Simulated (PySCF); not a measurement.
# C₅H₉NO₂: a tour of settings

Aim: see how C₅H₉NO₂ (`CNC(=O)/C=C\CO`) answers to the choice of functional, basis, grid and SCF options, and what happens with inputs that are wrong on purpose.

The runs use PySCF 2.14.0, with density-fitted response routines of our own; the level of theory stands in each step. All values are computed, except where a source is named. Atoms count from 0, in the outputs and in this text.

### 1 Starting geometry

17 atoms, charge 0, multiplicity 1; geometry from: GFN2-xTB.

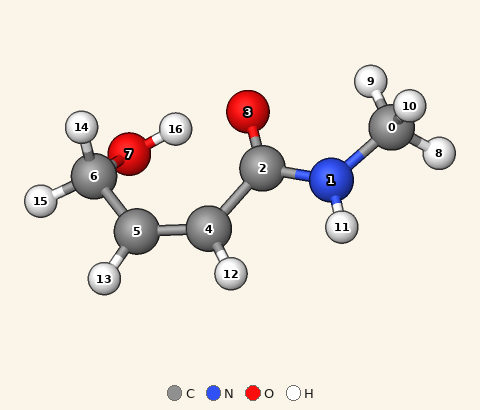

The starting geometry (carbon grey, nitrogen blue, oxygen red, hydrogen white), atoms numbered.

### 2 Spin-spin couplings: OPBE/6-31G-J in chloroform

What the job is given:

```
{"job": {"kind": "j", "xc": "OPBE", "basis": "6-31G-J", "solvent": "chloroform", "scf": {"aux": "def2-qzvpp-jkfit"}}, "charge": 0, "multiplicity": 1}
C      2.868750    -0.203453     0.628917
N      1.826588     0.230552    -0.266461
C      0.517400    -0.023998    -0.037972
O      0.151202    -0.639898     0.954520
C     -0.377687     0.483166    -1.098144
C     -1.705036     0.357901    -1.152101
C     -2.617057    -0.274709    -0.135033
O     -2.399026     0.121465     1.186057
H      3.443688     0.649100     0.995180
H      2.388085    -0.703627     1.468410
H      3.542708    -0.903211     0.129961
H      2.101337     0.735410    -1.093341
H      0.125329     0.976939    -1.920529
H     -2.209033     0.746568    -2.028334
H     -2.520060    -1.371046    -0.235158
H     -3.652235    -0.007445    -0.365250
H     -1.491949    -0.161685     1.417764
```

With the program's defaults for keys left out, this is: OPBE/6-31G-J indirect spin-spin coupling, non-relativistic, IEF-PCM chloroform.

Command:

```
$ OMP_NUM_THREADS=1 python probes_run.py task.json out
```

One launch serves the whole session: the jobs run in the order shown.

Log:

```text
final grid: 137800 points
cycle   1  E = -400.7009647750  dE =  1.141e+00  |g| = 1.041e+00  |ddm| = 4.067e+00
cycle   2  E = -399.6524075562  dE =  1.049e+00  |g| = 2.409e+00  |ddm| = 4.282e+00
cycle   3  E = -400.8647754843  dE = -1.212e+00  |g| = 4.724e-01  |ddm| = 3.653e+00
cycle   4  E = -400.9109391084  dE = -4.616e-02  |g| = 1.613e-01  |ddm| = 6.168e-01
cycle   5  E = -400.9149829388  dE = -4.044e-03  |g| = 7.531e-02  |ddm| = 2.305e-01
cycle   6  E = -400.9163752338  dE = -1.392e-03  |g| = 1.694e-02  |ddm| = 9.662e-02
cycle   7  E = -400.9164302322  dE = -5.500e-05  |g| = 8.967e-03  |ddm| = 2.505e-02
cycle   8  E = -400.9164506183  dE = -2.039e-05  |g| = 2.110e-03  |ddm| = 1.049e-02
cycle   9  E = -400.9164515964  dE = -9.781e-07  |g| = 6.546e-04  |ddm| = 2.520e-03
cycle  10  E = -400.9164516760  dE = -7.966e-08  |g| = 2.777e-04  |ddm| = 7.764e-04
cycle  11  E = -400.9164516909  dE = -1.486e-08  |g| = 8.749e-05  |ddm| = 3.340e-04
cycle  12  E = -400.9164516929  dE = -2.003e-09  |g| = 6.839e-06  |ddm| = 1.241e-04
cycle  13  E = -400.9164516929  dE = -7.390e-12  |g| = 4.524e-06  |ddm| = 1.188e-05
converged SCF energy = -400.9164516929

Indirect spin-spin couplings (Hz)
  i      j    bonds     total        FC       PSO       DSO        SD
  0 C    1 N    1     -7.645    -7.191     0.116    -0.096    -0.474
  0 C    2 C    2     -0.009     0.335    -0.326    -0.018         -
  0 C    3 O    3     -1.295    -1.724     0.433    -0.004         -
  0 C    4 C    3      1.599     1.611     0.061    -0.073         -
  0 C    5 C    4      0.506     0.485     0.085    -0.064         -
  0 C    8 H    1    121.537   119.970     0.785     0.781         -
  0 C    9 H    1    118.292   116.773     0.657     0.862         -
  0 C   10 H    1    121.414   119.846     0.786     0.782         -
  0 C   11 H    2      2.700     2.983     0.230    -0.512         -
  0 C   12 H    4      0.186     0.364     0.084    -0.263         -
  0 C   13 H    5      0.201     0.349     0.109    -0.257         -
  0 C   14 H    6     -0.331    -0.240     0.053    -0.144         -
  0 C   15 H    6     -0.191    -0.048     0.090    -0.232         -
  1 N    2 C    1    -12.543   -15.671     3.537    -0.144    -0.264
  1 N    3 O    2     -0.609     1.364    -2.850    -0.008     0.885
  1 N    4 C    2    -11.278   -11.498     0.050    -0.015     0.186
  1 N    5 C    3     -2.978    -2.238    -0.280     0.026    -0.486
  1 N    6 C    4      0.174     0.151     0.000     0.021     0.002
  1 N    7 O    5      0.291     0.362    -0.035    -0.010    -0.026
  1 N    8 H    2      0.803     0.927    -0.180     0.055     0.001
  1 N    9 H    2      2.097     2.313    -0.217     0.018    -0.017
  1 N   10 H    2      0.998     1.117    -0.179     0.055     0.004
  1 N   11 H    1    -86.381   -83.786    -1.913    -0.489    -0.193
  1 N   12 H    3     -0.403    -0.400     0.061    -0.091     0.027
  1 N   13 H    4     -0.337    -0.330    -0.110     0.106    -0.004
  1 N   14 H    5     -0.186    -0.205    -0.053     0.073    -0.000
  2 C    3 O    1     41.378    30.014    11.541    -0.177         -
  2 C    4 C    1     52.526    54.389    -2.212     0.350         -
  2 C    5 C    2      1.148     0.814     0.307     0.027         -
  2 C    6 C    3      2.709     2.723    -0.044     0.030         -
  2 C    8 H    3      3.056     3.370     0.003    -0.317         -
  2 C    9 H    3      4.346     4.723    -0.543     0.166         -
  2 C   10 H    3      2.530     2.835    -0.004    -0.300         -
  2 C   11 H    2      5.398     6.902    -1.151    -0.353         -
  2 C   12 H    2      2.765     3.050    -0.345     0.060         -
  2 C   13 H    3     13.170    13.376     0.122    -0.328         -
  2 C   14 H    4     -1.957    -1.909    -0.118     0.069         -
  2 C   15 H    4     -0.682    -0.481     0.086    -0.287         -
  3 O    4 C    2     -1.124    -1.287     0.150     0.013         -
  3 O    5 C    3      0.409     0.569    -0.161     0.001         -
  3 O    6 C    4      0.238     0.222     0.037    -0.020         -
  3 O    9 H    4      0.691     0.625     0.330    -0.264         -
  3 O   11 H    3      0.826    -0.975     1.391     0.410         -
  3 O   12 H    3     -1.734    -2.166     0.139     0.293         -
  3 O   13 H    4      0.344     0.227    -0.089     0.207         -
  3 O   16 H    6      6.262     6.808     0.156    -0.702         -
  4 C    5 C    1     59.923    68.675    -8.987     0.235         -
  4 C    6 C    2     -1.608    -1.328    -0.274    -0.006         -
  4 C    7 O    3     -0.068    -0.071     0.002     0.001         -
  4 C    8 H    4     -1.148    -0.995     0.090    -0.243         -
  4 C    9 H    4     -0.727    -0.565     0.107    -0.270         -
  4 C   10 H    4     -1.234    -1.084     0.086    -0.236         -
  4 C   11 H    3      1.280     1.178    -0.132     0.234         -
  4 C   12 H    1    137.747   136.301     0.349     1.097         -
  4 C   13 H    2      0.534     2.233    -1.394    -0.305         -
  4 C   14 H    3      2.836     3.014    -0.089    -0.089         -
  4 C   15 H    3      7.082     7.369     0.131    -0.417         -
  5 C    6 C    1     28.033    29.031    -1.252     0.254         -
  5 C    7 O    2      1.182    -0.256     1.441    -0.002         -
  5 C    8 H    5      0.522     0.669     0.080    -0.227         -
  5 C    9 H    5     -0.189    -0.063     0.090    -0.216         -
  5 C   10 H    5      0.479     0.620     0.078    -0.219         -
  5 C   12 H    2     -2.064    -0.203    -1.544    -0.317         -
  5 C   13 H    1    138.209   137.482    -0.235     0.962         -
  5 C   14 H    2     -3.031    -3.151     0.103     0.017         -
  5 C   15 H    2     -4.040    -3.789    -0.198    -0.053         -
  5 C   16 H    3      0.391     0.717    -0.415     0.089         -
  6 C    7 O    1     32.498    33.382    -0.752    -0.132         -
  6 C    8 H    6     -0.335    -0.215     0.066    -0.186         -
  6 C   10 H    6     -0.392    -0.282     0.061    -0.171         -
  6 C   12 H    3      8.906     9.227     0.078    -0.399         -
  6 C   13 H    2      5.028     5.192    -0.039    -0.125         -
  6 C   14 H    1    118.473   116.923     0.434     1.116         -
  6 C   15 H    1    130.927   129.461     0.397     1.068         -
  6 C   16 H    2     -3.569    -3.461     0.145    -0.252         -
  7 O   12 H    4      0.231     0.073    -0.023     0.181         -
  7 O   13 H    3     -1.166    -1.591     0.213     0.213         -
  7 O   14 H    2     -4.267    -3.631    -0.755     0.119         -
  7 O   15 H    2    -14.827   -13.964    -0.945     0.083         -
  7 O   16 H    1    -50.395   -43.059    -6.675    -0.662         -
  8 H    9 H    2    -16.668   -15.319     0.969    -2.318         -
  8 H   10 H    2    -15.509   -14.174     1.190    -2.526         -
  8 H   11 H    3      1.446     2.113     0.278    -0.944         -
  8 H   12 H    5     -0.205     0.249     0.295    -0.748         -
  8 H   13 H    6     -1.160    -0.631     0.327    -0.855         -
  8 H   14 H    7      0.433     0.900     0.286    -0.753         -
  8 H   15 H    7     -0.230     0.280     0.310    -0.821         -
  8 H   16 H    8     -0.163    -0.042     0.107    -0.228         -
  9 H   10 H    2    -16.649   -15.318     0.968    -2.299         -
  9 H   11 H    3      9.890    12.257     1.245    -3.611         -
  9 H   12 H    5     -0.820    -0.042     0.512    -1.291         -
  9 H   13 H    6     -0.568     0.060     0.391    -1.019         -
  9 H   14 H    7     -0.184     0.025     0.090    -0.299         -
  9 H   15 H    7     -0.517     0.005     0.310    -0.832         -
  9 H   16 H    8      0.375     0.008    -0.134     0.502         -
 10 H   11 H    3      1.155     1.882     0.308    -1.034         -
 10 H   12 H    5     -0.212     0.230     0.281    -0.723         -
 10 H   13 H    6     -1.090    -0.577     0.315    -0.828         -
 10 H   14 H    7      0.743     1.036     0.147    -0.441         -
 10 H   15 H    7     -0.187     0.324     0.319    -0.830         -
 10 H   16 H    8     -0.366    -0.061     0.252    -0.557         -
 11 H   12 H    4      1.175    -0.524    -1.093     2.792         -
 11 H   14 H    6     -1.025    -0.452     0.329    -0.903         -
 11 H   15 H    6     -0.786    -0.155     0.399    -1.029         -
 11 H   16 H    7     -0.647    -0.043     0.362    -0.966         -
 12 H   13 H    3     12.925    13.271    -0.352     0.006         -
 12 H   14 H    4     -4.500    -3.576     0.514    -1.438         -
 12 H   15 H    4     -1.101    -0.191     0.591    -1.501         -
 12 H   16 H    5     -0.696     0.075     0.363    -1.133         -
 13 H   14 H    3      2.848     3.705     0.629    -1.486         -
 13 H   15 H    3      7.793     7.473    -0.137     0.458         -
 13 H   16 H    4     -1.806    -0.487     0.570    -1.889         -
 14 H   15 H    2    -18.234   -17.335     0.909    -1.808         -
 14 H   16 H    3      2.225     2.322    -0.086    -0.011         -
 15 H   16 H    3     12.755    15.568     1.224    -4.036         -
```

Wall time 17 s (1 thread of Intel Xeon Platinum 8375C at 2.90GHz, shared host); peak memory 0.69 GiB.

Beyond four bonds or across contacts, the largest of 1 Hz or more: O3–H16 6.3 Hz, H8–H13 -1.2 Hz, H10–H13 -1.1 Hz, H11–H14 -1.0 Hz.

Couplings of 1 Hz or more over one to four bonds, nine at most for each number, with means over like pairs (isotopes 13C, 1H, 15N, 17O):

| pair | bonds | J (Hz) | Fermi contact (Hz) | dihedral (°) |
| --- | --- | --- | --- | --- |
| C5–H13 | 1 | 138.2 | 137.5 | – |
| C4–H12 | 1 | 137.7 | 136.3 | – |
| C6–H14 | 1 | 124.7 | 123.2 | – |
| C0–H8 | 1 | 120.4 | 118.9 | – |
| N1–H11 | 1 | -86.4 | -83.8 | – |
| C4–C5 | 1 | 59.9 | 68.7 | – |
| C2–C4 | 1 | 52.5 | 54.4 | – |
| O7–H16 | 1 | -50.4 | -43.1 | – |
| C2–O3 | 1 | 41.4 | 30.0 | – |
| H14–H15 | 2 | -18.2 | -17.3 | – |
| H8–H9 | 2 | -16.3 | -14.9 | – |
| N1–C4 | 2 | -11.3 | -11.5 | – |
| O7–H14 | 2 | -9.5 | -8.8 | – |
| C2–H11 | 2 | 5.4 | 6.9 | – |
| C6–H13 | 2 | 5.0 | 5.2 | – |
| C6–H16 | 2 | -3.6 | -3.5 | – |
| C5–H14 | 2 | -3.5 | -3.5 | – |
| C2–H12 | 2 | 2.8 | 3.0 | – |
| C2–H13 | 3 | 13.2 | 13.4 | -177 |
| H12–H13 | 3 | 12.9 | 13.3 | 1 |
| C6–H12 | 3 | 8.9 | 9.2 | -180 |
| H14–H16 | 3 | 7.5 | 8.9 | – |
| H13–H14 | 3 | 5.3 | 5.6 | – |
| C4–H14 | 3 | 5.0 | 5.2 | – |
| H8–H11 | 3 | 4.2 | 5.4 | – |
| C2–H8 | 3 | 3.3 | 3.6 | – |
| N1–C5 | 3 | -3.0 | -2.2 | 179 |
| H12–H14 | 4 | -2.8 | -1.9 | – |
| H13–H16 | 4 | -1.8 | -0.5 | – |
| C2–H14 | 4 | -1.3 | -1.2 | – |
| H11–H12 | 4 | 1.2 | -0.5 | – |
| C4–H8 | 4 | -1.0 | -0.9 | – |

Means hide unlike values in this fixed geometry: O7–H14 from -14.8 to -4.3 Hz; H14–H16 from 2.2 to 12.8 Hz; H13–H14 from 2.8 to 7.8 Hz. They hold only if the pairs exchange fast.

The spin-dipole term was solved for some atoms only; pairs without it lack that part.

The response was solved for the nuclei of C, H, N alone, so couplings that need other nuclei can be missing.

Quadrupole couplings from the field gradients of the same density:

| atom | isotope | eQq/h (MHz) | η |
| --- | --- | --- | --- |
| O7 | 17O | 11.4 | 0.93 |
| O3 | 17O | 8.813 | 0.57 |
| N1 | 14N | -4.383 | 0.12 |

[end of part 1 of 2]
